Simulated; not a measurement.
**Phonons of ZrAlGa in the AlB2 type**

The plan: relax ZrAlGa in the AlB2 type, check its phonons, and, if the lattice is stable, compute its Eliashberg function and ρ(T).

Program: an electronic-structure code. Level of theory: DFT PBE, scalar-relativistic, plane waves, PAW; PAW set soft_1. Results are calculated unless marked as measured.

The structure was built from a prototype and need not be the compound's stable phase.

### 1. The starting structure

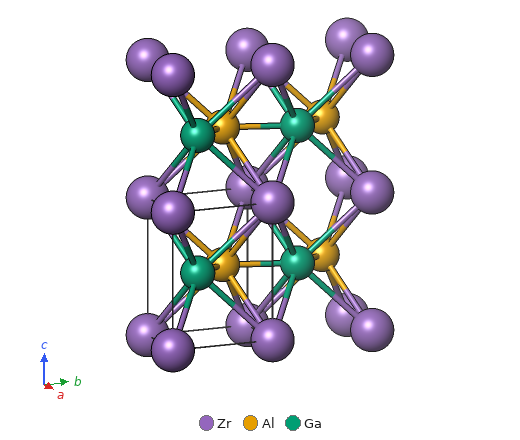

The cell as given, slightly off an axis (zirconium purple, aluminium orange, gallium teal). 1×2×2 cells are drawn. Some periodic images of atoms are drawn too.

Coordinates:

```cif
data_structure
_symmetry_space_group_name_H-M 'P-6m2'
_symmetry_Int_Tables_number 187
_cell_length_a 4.0286
_cell_length_b 4.0286
_cell_length_c 4.2300
_cell_angle_alpha 90.000
_cell_angle_beta 90.000
_cell_angle_gamma 120.000
_cell_volume 59.45
loop_
_atom_site_label
_atom_site_type_symbol
_atom_site_symmetry_multiplicity
_atom_site_Wyckoff_symbol
_atom_site_fract_x
_atom_site_fract_y
_atom_site_fract_z
_atom_site_occupancy
Zr1 Zr 1 a 0.00000 0.00000 0.00000 1
Al1 Al 1 d 0.33333 0.66667 0.50000 1
Ga1 Ga 1 f 0.66667 0.33333 0.50000 1
```

### 2. Relaxation

Lattice constant and positions set the bands and the force constants, so the cell is relaxed first.

Contents of input.yaml:

```yaml
crystal:
  lattice:
    - [4.02856, 0.0, 0.0]
    - [-2.01428, 3.48883, 0.0]
    - [0.0, 0.0, 4.22998]
  atoms:
    - { symbol: Zr, position: [0.0, 0.0, 0.0] }
    - { symbol: Al, position: [0.33333333, 0.66666667, 0.5] }
    - { symbol: Ga, position: [0.66666667, 0.33333333, 0.5] }
kpoints:
  mp_grid: { grid: [9, 9, 8] }
hamiltonian:
  xc: pbe
  pseudopotentials: { kind: paw, paw: { folder: soft_1 } }
scf:
  occupations: { method: gaussian, width: 0.1 }
output:
  forces: true
  stress: true
  eigenvalues: true
relax:
  adjacent_minimum: "off"
  f_tol: 0.005
  max_steps: 80
  cell: { stress_tol: 0.05 }
```

On the command line:

```bash
> dft run input.yaml --threads 4 --pin off --max-ram 12288MiB --backend cpu --events-out ev --progress --plain --runs-dir out
```

Numbers of over 12 decimals in the logs are rounded to 6 here.

The program printed:

```text
Engine: dft, aarch64-unknown-linux-gnu
Pseudopotentials: kind: paw
Pseudopotential: Zr, paw, valence charge 12, recommended cutoff 420 eV (normal), soft_1/Zr.paw
Pseudopotential: Al, paw, valence charge 3, recommended cutoff 420 eV (normal), soft_1/Al.paw
Pseudopotential: Ga, paw, valence charge 13, recommended cutoff 420 eV (normal), soft_1/Ga.paw
Functional definition: PBE
  parameter kappa = 0.804
  parameter beta = 0.066725
  exchange = pbe_x(kappa = kappa, mu = beta*pi^2/3)
  correlation = pbe_c(beta = beta)
Crystal: 3 atoms, lattice volume = 59.452 Å³
Basis set: ecut = 420 eV, 1167 PW (Γ), exchange–correlation on 54×54×60 points (8 copies of the dense FFT grid, shifted against one another)
Bands: 18, of which v1, the nominal top of the filled ones, is band 14 counted from 1 (13 counted from 0)
Symmetry: 12 space group operations
Space group: P-6m2 (ITA 187), of the structure as read, at distance tolerance 3.9e-5 Å
k-points: 60 of 648 (time reversal used)
Non-local potential: Zr, projectors of the file, l = 0: 3, l = 1: 2, l = 2: 2, l = 3: 1
Non-local potential: Al, projectors of the file, l = 0: 2, l = 1: 2, l = 2: 1
Non-local potential: Ga, projectors of the file, l = 0: 2, l = 1: 2, l = 2: 3, l = 3: 1
PAW form: soft (Blöchl's): semilocal exchange-correlation on the pseudo side does not see the compensation charge
PAW one-centre angular grid: Zr, 590 points (default); XC on 64 Gauss nodes
PAW one-centre angular grid: Al, 110 points (default); XC on 64 Gauss nodes
PAW one-centre angular grid: Ga, 590 points (default); XC on 64 Gauss nodes
Initial density: superposition of atomic densities (chi_scale 0.1, normalization cell, long waves kept (reshape's long-wave potential 0.00 eV rms))
Initial wavefunctions: pseudopotential atomic-orbital guess
Functional: x = pbe(κ = 0.804, μ = 0.219515), c = pbe(β = 0.066725)
SCF iter   1: F=—  HF=-8505.488097 eV  |F-HF|=—  |Δ(HF+E_count)|=         —  Δρ=3.81e-2  dr2=8.39e-1  ethr=3.10e-3  ⟨swp⟩=5.2  Hψ=5011  notcnv=0
preconditioner: auto → Resta (q_TF=auto, 2.407 Å⁻¹)  ε∞=5.6  [insulator: Δε(μ)=0.119 eV  Ē_g=10.029 eV  σ=0.100 eV  W_gap=0.60  n_scr=20 (ndim 8)  ℏωp=21.5 eV  f_vac=0.000  D(μ)=0.30/eV (n_scr^D=0)  ε∞_Penn≈5.6]
SCF iter   2: F=—  HF=-8505.233098 eV  |F-HF|=—  |Δ(HF+E_count)|=   2.55e-1  Δρ=1.92e-2  dr2=1.22e-1  ethr=2.99e-3  ⟨swp⟩=2.0  Hψ=2400  notcnv=0
SCF iter   3: F=—  HF=-8505.215570 eV  |F-HF|=—  |Δ(HF+E_count)|=   1.75e-2  Δρ=1.07e-2  dr2=4.82e-2  ethr=4.35e-4  ⟨swp⟩=2.0  Hψ=1915  notcnv=0
SCF iter   4: F=—  HF=-8505.220480 eV  |F-HF|=—  |Δ(HF+E_count)|=   4.91e-3  Δρ=3.07e-3  dr2=2.98e-3  ethr=1.72e-4  ⟨swp⟩=2.0  Hψ=1907  notcnv=0
SCF iter   5: F=—  HF=-8505.220738 eV  |F-HF|=—  |Δ(HF+E_count)|=   2.58e-4  Δρ=7.67e-4  dr2=3.11e-4  ethr=1.07e-5  ⟨swp⟩=2.0  Hψ=1380  notcnv=0
SCF iter   6: F=—  HF=-8505.220654 eV  |F-HF|=—  |Δ(HF+E_count)|=   8.42e-5  Δρ=1.12e-4  dr2=4.87e-6  ethr=1.11e-6  ⟨swp⟩=2.0  Hψ=1680  notcnv=0
SCF iter   7: F=—  HF=-8505.220620 eV  |F-HF|=—  |Δ(HF+E_count)|=   3.44e-5  Δρ=3.90e-5  dr2=5.30e-7  ethr=1.74e-8  ⟨swp⟩=2.0  Hψ=1910  notcnv=0
SCF iter   8: F=-8505.220620 eV  HF=-8505.220620 eV  |F-HF|=4.71e-10  |Δ(HF+E_count)|=   9.27e-8  Δρ=3.32e-6  dr2=6.21e-9  ethr=3.57e-10  ⟨swp⟩=5.1  Hψ=4856  notcnv=0
SCF 1 converged in 8 iterations: F = -8505.220620 eV  dr2 = 6.21e-9
  greatest PAW one-centre occupation: 0.996 electrons in one spin orbital (limit 2), on the Zr atom at site 0 (counted from 0), in its partial waves of l = 0
relax step   1: F+E_penalty+E_count = -8505.22061968 eV  Δ(F+E_penalty+E_count) = +0.000e0 eV  max|allowed force component| = 3.701e-17 eV/Å  Δτ_max = 0.0000 Å  P = -3.020 GPa  Ω = 59.452 Å³  (8 SCF iters, dr2 threshold 1.00e-7 eV, accepted)
Crystal: 3 atoms, lattice volume = 57.485 Å³
Basis set: ecut = 420 eV, 1141 PW (Γ), exchange–correlation on 54×54×60 points (8 copies of the dense FFT grid, shifted against one another)
Initial density: handed on by an earlier stage of this run
Initial wavefunctions: those handed on with the density
iter 1 solved again at ethr=6.45e-5 eV; its pass at ethr=3.10e-3 eV (dr2=1.81e-2 eV) is discarded
SCF iter   1: F=—  HF=-8505.508782 eV  |F-HF|=—  |Δ(HF+E_count)|=         —  Δρ=3.99e-3  dr2=1.85e-2  ethr=6.45e-5  ⟨swp⟩=1.6  Hψ=7198  notcnv=0
preconditioner: auto → Kerker (q_TF=auto, 2.420 Å⁻¹)  [metal: Δε(μ)=0.073 eV  Ē_g=11.163 eV  σ=0.100 eV  W_gap=0.38  n_scr=20 (ndim 8)  ℏωp=21.9 eV  f_vac=0.000  D(μ)=0.36/eV (n_scr^D=0)]
SCF iter   2: F=—  HF=-8505.505058 eV  |F-HF|=—  |Δ(HF+E_count)|=   3.72e-3  Δρ=2.18e-3  dr2=4.74e-3  ethr=6.45e-5  ⟨swp⟩=2.0  Hψ=1179  notcnv=0
SCF iter   3: F=—  HF=-8505.503898 eV  |F-HF|=—  |Δ(HF+E_count)|=   1.16e-3  Δρ=8.32e-4  dr2=4.97e-4  ethr=1.69e-5  ⟨swp⟩=2.0  Hψ=1670  notcnv=0
SCF iter   4: F=—  HF=-8505.503572 eV  |F-HF|=—  |Δ(HF+E_count)|=   3.26e-4  Δρ=3.25e-4  dr2=9.55e-5  ethr=1.77e-6  ⟨swp⟩=2.1  Hψ=1758  notcnv=0
SCF iter   5: F=—  HF=-8505.503514 eV  |F-HF|=—  |Δ(HF+E_count)|=   5.78e-5  Δρ=1.15e-4  dr2=9.03e-6  ethr=3.41e-7  ⟨swp⟩=2.2  Hψ=1843  notcnv=0
SCF iter   6: F=-8505.503511 eV  HF=-8505.503511 eV  |F-HF|=1.18e-7  |Δ(HF+E_count)|=   2.76e-6  Δρ=2.66e-5  dr2=2.92e-7  ethr=1.07e-9  ⟨swp⟩=5.6  Hψ=6672  notcnv=0
SCF 2 converged in 6 iterations: F = -8505.503511 eV  dr2 = 2.92e-7
relax step   2: F+E_penalty+E_count = -8505.50351090 eV  Δ(F+E_penalty+E_count) = -2.829e-1 eV  max|allowed force component| = 1.045e-16 eV/Å  Δτ_max = 0.0000 Å  P = -1.835 GPa  Ω = 57.485 Å³  energy of the carried Pulay correction = +3.340e-4 eV  (6 SCF iters, dr2 threshold 3.00e-7 eV, accepted)
Crystal: 3 atoms, lattice volume = 55.619 Å³
Basis set: ecut = 420 eV, 1117 PW (Γ), exchange–correlation on 54×54×60 points (8 copies of the dense FFT grid, shifted against one another)
iter 1 solved again at ethr=9.11e-5 eV; its pass at ethr=3.10e-3 eV (dr2=2.55e-2 eV) is discarded
SCF iter   1: F=—  HF=-8505.698206 eV  |F-HF|=—  |Δ(HF+E_count)|=         —  Δρ=4.59e-3  dr2=2.59e-2  ethr=9.11e-5  ⟨swp⟩=1.5  Hψ=8116  notcnv=0
preconditioner: auto → Kerker (q_TF=auto, 2.433 Å⁻¹)  [metal: Δε(μ)=0.034 eV  Ē_g=11.292 eV  σ=0.100 eV  W_gap=0.19  n_scr=20 (ndim 8)  ℏωp=22.3 eV  f_vac=0.000  D(μ)=0.66/eV (n_scr^D=0)]
SCF iter   2: F=—  HF=-8505.692825 eV  |F-HF|=—  |Δ(HF+E_count)|=   5.38e-3  Δρ=2.53e-3  dr2=7.42e-3  ethr=9.11e-5  ⟨swp⟩=2.0  Hψ=1209  notcnv=0
SCF iter   3: F=—  HF=-8505.690838 eV  |F-HF|=—  |Δ(HF+E_count)|=   1.99e-3  Δρ=5.78e-4  dr2=2.99e-4  ethr=2.65e-5  ⟨swp⟩=2.1  Hψ=1638  notcnv=0
SCF iter   4: F=—  HF=-8505.690738 eV  |F-HF|=—  |Δ(HF+E_count)|=   9.99e-5  Δρ=4.35e-4  dr2=8.56e-5  ethr=1.07e-6  ⟨swp⟩=3.4  Hψ=2210  notcnv=0
SCF iter   5: F=—  HF=-8505.690681 eV  |F-HF|=—  |Δ(HF+E_count)|=   5.72e-5  Δρ=9.95e-5  dr2=8.04e-6  ethr=3.06e-7  ⟨swp⟩=3.3  Hψ=2207  notcnv=0
SCF iter   6: F=—  HF=-8505.690678 eV  |F-HF|=—  |Δ(HF+E_count)|=   2.82e-6  Δρ=3.37e-5  dr2=1.23e-6  ethr=2.87e-8  ⟨swp⟩=2.2  Hψ=1867  notcnv=0
SCF iter   7: F=-8505.690678 eV  HF=-8505.690678 eV  |F-HF|=1.50e-8  |Δ(HF+E_count)|=   3.41e-7  Δρ=6.34e-6  dr2=3.51e-8  ethr=1.07e-9  ⟨swp⟩=8.0  Hψ=6177  notcnv=0
SCF 3 converged in 7 iterations: F = -8505.690678 eV  dr2 = 3.51e-8
relax step   3: F+E_penalty+E_count = -8505.69067758 eV  Δ(F+E_penalty+E_count) = -1.872e-1 eV  max|allowed force component| = 1.850e-17 eV/Å  Δτ_max = 0.0000 Å  P = -0.272 GPa  Ω = 55.619 Å³  energy of the carried Pulay correction = +6.618e-4 eV  (7 SCF iters, dr2 threshold 3.00e-7 eV, accepted)
[...]
relax step   4: F+E_penalty+E_count = -8505.77581213 eV  Δ(F+E_penalty+E_count) = -8.513e-2 eV  max|allowed force component| = 1.850e-17 eV/Å  Δτ_max = 0.0000 Å  P = +1.028 GPa  Ω = 54.124 Å³  energy of the carried Pulay correction = +9.402e-4 eV  (6 SCF iters, dr2 threshold 3.00e-7 eV, accepted)
[...]
relax step   5: F+E_penalty+E_count = -8505.78626340 eV  Δ(F+E_penalty+E_count) = -1.045e-2 eV  max|allowed force component| = 5.397e-18 eV/Å  Δτ_max = 0.0000 Å  P = +0.266 GPa  Ω = 54.237 Å³  energy of the carried Pulay correction = +9.364e-4 eV  (6 SCF iters, dr2 threshold 3.00e-7 eV, accepted)
[...]
relax step   6: F+E_penalty+E_count = -8505.78681775 eV  Δ(F+E_penalty+E_count) = -5.543e-4 eV  max|allowed force component| = 1.349e-17 eV/Å  Δτ_max = 0.0000 Å  P = +0.034 GPa  Ω = 54.279 Å³  energy of the carried Pulay correction = +9.343e-4 eV  (5 SCF iters, dr2 threshold 3.00e-7 eV, accepted)
[...]
relax step   7: F+E_penalty+E_count = -8505.78682450 eV  Δ(F+E_penalty+E_count) = -6.751e-6 eV  max|allowed force component| = 6.129e-17 eV/Å  Δτ_max = 0.0000 Å  P = -0.020 GPa  Ω = 54.317 Å³  energy of the carried Pulay correction = +9.275e-4 eV  (4 SCF iters, dr2 threshold 1.94e-8 eV, accepted)
Basis set: ecut = 420 eV, 1049 PW (Γ), exchange–correlation on 60×60×48 points (8 copies of the dense FFT grid, shifted against one another)
Initial wavefunctions: pseudopotential atomic-orbital guess (no wavefunctions were taken with the density)
iter 1 solved again at ethr=1.11e-7 eV; its pass at ethr=3.10e-3 eV (dr2=3.11e-5 eV) is discarded
SCF iter   1: F=—  HF=-8505.786324 eV  |F-HF|=—  |Δ(HF+E_count)|=         —  Δρ=4.00e-4  dr2=3.73e-6  ethr=1.11e-7  ⟨swp⟩=2.9  Hψ=8167  notcnv=0
preconditioner: auto → none  [metal: Δε(μ)=0.025 eV  Ē_g=11.468 eV  σ=0.100 eV  W_gap=0.14  n_scr=8 (ndim 8)  ℏωp=22.5 eV  f_vac=0.000  D(μ)=0.76/eV (n_scr^D=0)]
SCF iter   2: F=—  HF=-8505.786485 eV  |F-HF|=—  |Δ(HF+E_count)|=   1.61e-4  Δρ=2.05e-4  dr2=1.40e-6  ethr=1.33e-8  ⟨swp⟩=2.0  Hψ=1380  notcnv=0
SCF iter   3: F=—  HF=-8505.786534 eV  |F-HF|=—  |Δ(HF+E_count)|=   4.90e-5  Δρ=3.20e-5  dr2=3.87e-7  ethr=4.99e-9  ⟨swp⟩=2.0  Hψ=1664  notcnv=0
SCF iter   4: F=—  HF=-8505.786535 eV  |F-HF|=—  |Δ(HF+E_count)|=   2.13e-7  Δρ=6.15e-6  dr2=1.38e-8  ethr=1.38e-9  ⟨swp⟩=2.0  Hψ=1679  notcnv=0
SCF iter   5: F=—  HF=-8505.786535 eV  |F-HF|=—  |Δ(HF+E_count)|=   2.26e-8  Δρ=2.41e-6  dr2=8.07e-10  ethr=4.95e-11  ⟨swp⟩=2.2  Hψ=1536  notcnv=0
SCF iter   6: F=—  HF=-8505.786535 eV  |F-HF|=—  |Δ(HF+E_count)|=   4.85e-9  Δρ=7.06e-7  dr2=6.19e-11  ethr=2.88e-12  ⟨swp⟩=2.3  Hψ=1503  notcnv=0
SCF iter   7: F=-8505.786535 eV  HF=-8505.786535 eV  |F-HF|=5.46e-12  |Δ(HF+E_count)|=  3.78e-10  Δρ=7.35e-8  dr2=7.70e-13  ethr=1.00e-12  ⟨swp⟩=5.0  Hψ=4243  notcnv=0
SCF 8 converged in 7 iterations: F = -8505.786535 eV  dr2 = 7.70e-13
relax step   8: F+E_penalty+E_count = -8505.78653459 eV  Δ(F+E_penalty+E_count) = +2.899e-4 eV  max|allowed force component| = 5.204e-17 eV/Å  Δτ_max = 0.0000 Å  P = -0.022 GPa  Ω = 54.317 Å³  stress off target by 3.67e-2 GPa  SCF on the basis re-selected at this cell (its energy is not comparable with the rows above)  (7 SCF iters)
basis re-selected at this cell: Δ(F+E_penalty+E_count) = +2.899e-4 eV, ΔP = -0.002 GPa vs the last step (what re-selecting the basis moved, of the pressure what is left beyond the Pulay correction that the steps carried, after the strain that the cell walked since its last selection, with what the two solves' SCF thresholds leave and, on support functions, any second-order correction that the steps lacked; it is no measure of the basis error at this ecutwfc). The dense FFT grid was sized anew with the basis: this SCF ran on 30×30×24 points, the steps before it on 27×27×30, so part of this shift can come from that change (see relax.cell in the input reference). [rest of the remark cut]
SCF converged after 7 iterations
Free energy (F): -8505.786535 eV
Harris-Foulkes:  -8505.786535 eV  (|F-HF|=5.46e-12)
Internal energy: -8505.782744 eV  (E = F + TS)
E sigma→0 (E₀):  -8505.784639 eV
Entropy (-TS):   -0.003791 eV (-1.264 meV/atom)
Fermi energy:    11.977984 eV
--- Per-component energies (eV) ---
  E_band       = -113.571582
  E_kinetic    = 452.137441
  E_local      = -2112.101751  (includes V_loc(G=0)·N_el)
  E_nonlocal   = -8.412429
  E_hartree    = 1164.240456
  E_xc         = -257.289044
  E_vxc        = -270.102329  (∫ρ·V_xc dr)
  E_paw        = -5424.065453  (= ΣΔE_a)
  E_vpaw       = -503.573197  (= ΣTr[D̂ρ^β])
  E_aug_tail   = -0.000236  (compensation charges beyond the density's cutoff)
  E_ewald      = -2320.291727
  E_smearing   = -0.003791  (= −TS)
  E_closure    = 0.000000  (closes the sum)
  Σ components = -8505.786535   (vs F -8505.786535, Δ=0.00e0)
--- Forces (eV/Å), atoms counted from 1 ---
  atom   1  Zr     0.00000000     0.00000000    -0.00000000
  atom   2  Al     0.00000000     0.00000000     0.00000000
  atom   3  Ga     0.00000000    -0.00000000     0.00000000
  max |Σ_I F_I| component: 6.59e-17 eV/Å
--- Stress (GPa, compression-positive) ---
       -0.014806      -0.000000      -0.000000
       -0.000000      -0.014806      -0.000000
       -0.000000      -0.000000      -0.036672
  P = ⅓ Tr σ = -0.0221 GPa (-0.221 kbar)
--- Band table (eV; the first three rows and the last of 60) ---
  k-point 0: bands = [... 10 lower, 9.5673, 9.5673, 10.5587, 12.7619, 13.4010, 13.7681, 13.7681, 14.4284]
  k-point 1: bands = [... 10 lower, 9.7338, 9.7338, 10.2046, 12.7023, 12.7023, 12.8105, 13.2325, 15.6273]
  k-point 2: bands = [... 10 lower, 8.9128, 10.2197, 10.2197, 11.6996, 11.6996, 13.3612, 13.6872, 14.9755]
  k-point 59: bands = [... 10 lower, 6.1337, 9.1811, 9.5135, 9.6551, 13.1221, 14.2986, 14.8446, 15.2180]
--- Relaxed structure (7 steps of the walk, 7 accepted, 1 SCFs on fresh bases) ---
  F+E_penalty+E_count = -8505.78653459 eV   max|allowed force component| = 5.204e-17 eV/Å   (the final SCF, on the basis selected at the relaxed cell)
  cell:  # Å, volume = 54.3167 Å³
    - [4.211663, 0, 0]
    - [-2.105832, 3.647407, -7.659121788739644e-18]
    - [0, -9.286181147385631e-18, 3.535864]
  atoms:
    - { symbol: Zr, position: [0, 0, 0] }
    - { symbol: Al, position: [0.333333, 0.666667, 0.5] }
    - { symbol: Ga, position: [0.666667, 0.333333, 0.5] }
```

Wall time 19 s (4 threads of Arm Neoverse V1, shared host); peak memory 0.44 GiB; 71 s of CPU time.

The steps of the relaxation:

```csv
step,energy less that of the first step (eV),largest force component (eV/Å),pressure (GPa),volume (Å³)
1,0.0000,0.0000,-3.02,59.45
2,-0.2829,0.0000,-1.84,57.49
3,-0.4701,0.0000,-0.27,55.62
4,-0.5552,0.0000,1.03,54.12
5,-0.5656,0.0000,0.27,54.24
6,-0.5662,0.0000,0.03,54.28
7,-0.5662,0.0000,-0.02,54.32
8*,-0.5659,0.0000,-0.02,54.32
```

Relaxation steps marked * repeat the geometry before them on a plane-wave basis chosen anew for their cell, so energy and pressure can jump there.

The run keeps the 12 symmetry operations that it works with, so distortions that break them were not tested.

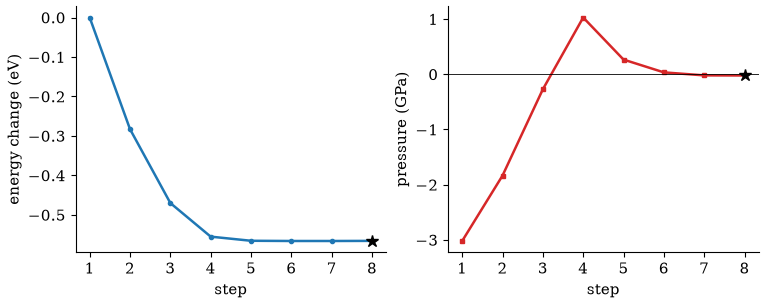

Energy and pressure along the relaxation. Stars mark steps on a basis chosen anew.

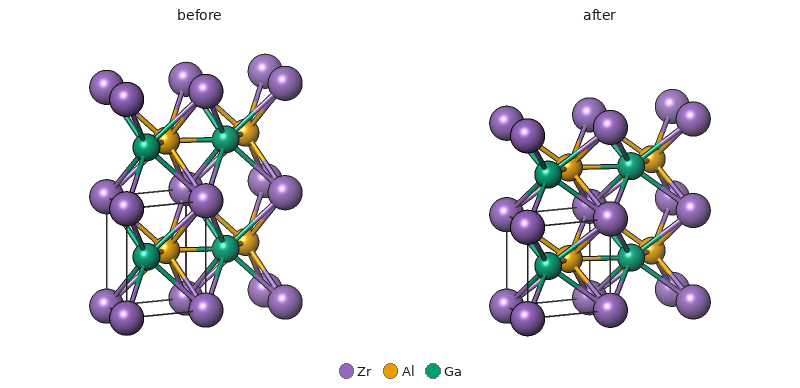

Before and after, at one scale.

```
     cell as run  before  after   change
           a (Å)   4.029  4.212   +4.5 %
           b (Å)   4.029  4.212   +4.5 %
           c (Å)   4.230  3.536  -16.4 %
volume (Å³/atom)   19.82  18.11   -8.6 %
```

Final coordinates:

```xyz
3
Lattice="4.2117 0.0000 0.0000 -2.1058 3.6474 0.0000 0.0000 0.0000 3.5359" Properties=species:S:1:pos:R:3 pbc="T T T"
Zr    0.0000    0.0000    0.0000
Al    0.0000    2.4316    1.7679
Ga    2.1058    1.2158    1.7679
```

Numbers from this step:

```
pressure          : -0.02209 GPa
volume per atom   : 18.11 Å³/atom
metallic on mesh  : yes
gap on the k-mesh : 0 eV
```

The largest force is now zero by symmetry and the largest stress component 0.037 GPa.

### 3. Relaxation

The relaxation is repeated from the new cell as a check.

input.yaml, the sections that differ from step 2:

```yaml
crystal:
  lattice:
    - [4.2116631922, 0.0, 0.0]
    - [-2.1058315961, 3.6474073166, 0.0]
    - [0.0, 0.0, 3.535863749]
  atoms:
    - { symbol: Zr, position: [0.0, 0.0, 0.0] }
    - { symbol: Al, position: [0.3333333333, 0.6666666667, 0.5] }
    - { symbol: Ga, position: [0.6666666667, 0.3333333333, 0.5] }
# kpoints, hamiltonian, scf, output, relax: as in step 2
```

The program printed:

```text
[the first part of the log is left out]
  E_vxc        = -270.102323  (∫ρ·V_xc dr)
  E_paw        = -5424.065481  (= ΣΔE_a)
  E_vpaw       = -503.573420  (= ΣTr[D̂ρ^β])
  E_aug_tail   = -0.000236  (compensation charges beyond the density's cutoff)
  E_ewald      = -2320.291727
  E_smearing   = -0.003791  (= −TS)
  E_closure    = -0.000000  (closes the sum)
  Σ components = -8505.786535   (vs F -8505.786535, Δ=0.00e0)
[...]
--- Stress (GPa, compression-positive) ---
       -0.014804      -0.000000      -0.000000
        0.000000      -0.014804       0.000000
       -0.000000       0.000000      -0.036668
  P = ⅓ Tr σ = -0.0221 GPa (-0.221 kbar)
--- Band table (eV; the first three rows and the last of 60) ---
[...]
--- Relaxed structure (1 steps of the walk, 1 accepted, 1 SCFs on fresh bases) ---
[...]
cell:  # Å, volume = 54.3167 Å³
    - [4.211663, 0.0, 0.0]
    - [-2.105832, 3.647407, 0.0]
    - [0.0, 0.0, 3.535863749]
  atoms:
    - { symbol: Zr, position: [0.0, 0.0, 0.0] }
    - { symbol: Al, position: [0.333333, 0.666667, 0.500000] }
    - { symbol: Ga, position: [0.666667, 0.333333, 0.500000] }
```

Run time: 4.8 s. Hardware: 4 threads; peak memory 0.42 GiB.

Little changed from the start: no atom moved by 0.005 Å and no cell edge by 0.1 %.

The largest force is now zero by symmetry and the largest stress component 0.037 GPa.

(Part 1 of 3 ends here.)

[Logs are printed without paths, hosts, clocks, repeated set-up lines and the standing remarks that a program may print on its own settings, such as how far it seeks lower states.]

[Hosts, paths, dates, database ids (printed as entryN), source tags and the programs' standing remarks are cut or masked in the printed files.]
